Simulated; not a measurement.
# Bands of 1T-ZnBr₂ monolayer along high-symmetry lines in an electric field

1T-ZnBr₂ monolayer; a = 3.743 Å in the plane. Computed with PBE (a plane-wave cutoff of 420 eV and 18 × 18 × 1 k-points). The field stands at right angles to the layer. Each panel has its zero at its own valence-band top.

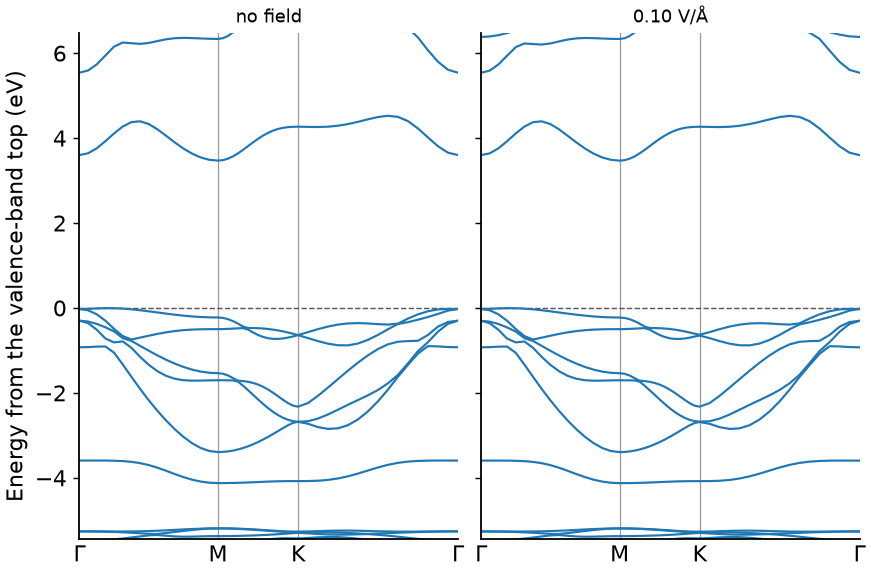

```
   field  gap on the path (eV)  smallest vertical gap (eV)                                     valence top  conduction bottom
no field                  3.47                        3.63  between Γ and M (about 19 % of the way from Γ)                  M
0.10 V/Å                  3.47                        3.62  between Γ and M (about 19 % of the way from Γ)                  M
```

The gap on this path changes by less than 0.01 eV. Gaps from PBE tend to fall short of measured ones, often by a third or more. Spin–orbit coupling isn't included.

What the underlying runs cost (PBE-D3(BJ), ZnBr2, 3 atoms, k-mesh 18×18×1, cutoff 420 eV), all on 2 threads of AMD EPYC 9R45 (Zen 5), shared host:

| run | wall time |
| --- | --- |
| SCF, bands and DOS | 5 s |
| SCF and bands | 5.3 s |
